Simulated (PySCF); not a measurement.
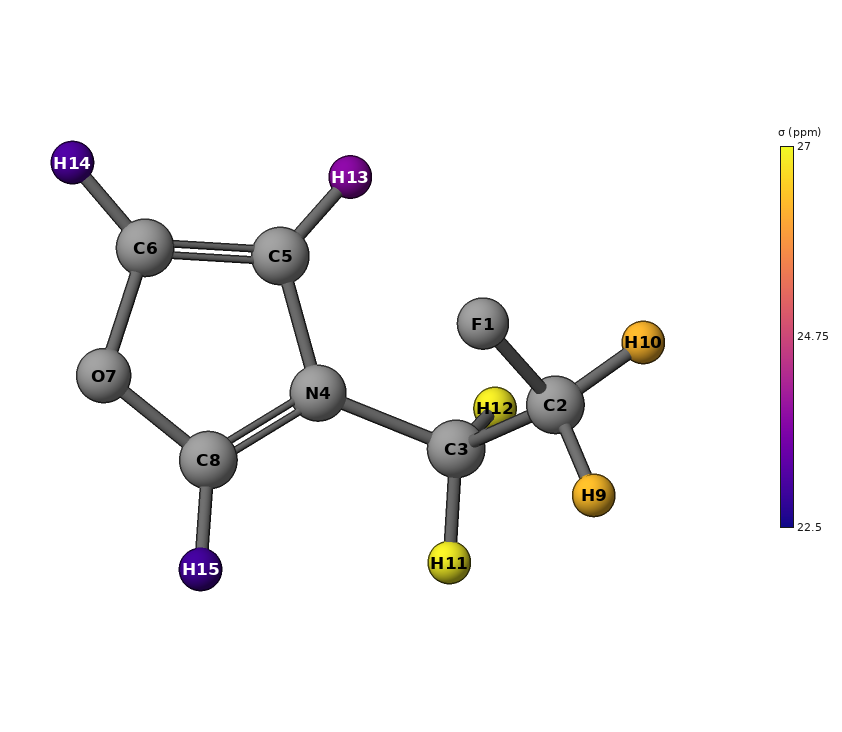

Atoms are coloured by their isotropic NMR shieldings (H only, the others grey). Charge +1, singlet. Geometry: an image of a reaction path computed with GFN2-xTB, not a minimum. Method: GIAO PBE0/pcSseg-1 NMR shielding, non-relativistic, gas phase (PySCF 2.14.0).

Q: Which H atom is the most shielded (lowest chemical shift)?

A: H11 (26.89 ppm).

Q: Which H atom is the least shielded (highest chemical shift)?

A: H15 (22.98 ppm).

Q: How wide is the range of H shifts?

A: 3.91 ppm.

Give the isotropic NMR shieldings of the H atoms atom by atom.

| atom | σ (ppm) |
| --- | --- |
| H9 | 26.35 |
| H10 | 26.29 |
| H11 | 26.89 |
| H12 | 26.87 |
| H13 | 23.80 |
| H14 | 23.10 |
| H15 | 22.98 |

The PBE0/pcSseg-1 NMR shielding run behind this (15 atoms in its input) took 18 s of wall time on one thread of Intel Xeon Platinum 8581C, with a peak memory of 0.79 GiB. The host was shared with other jobs, which can slow a run.
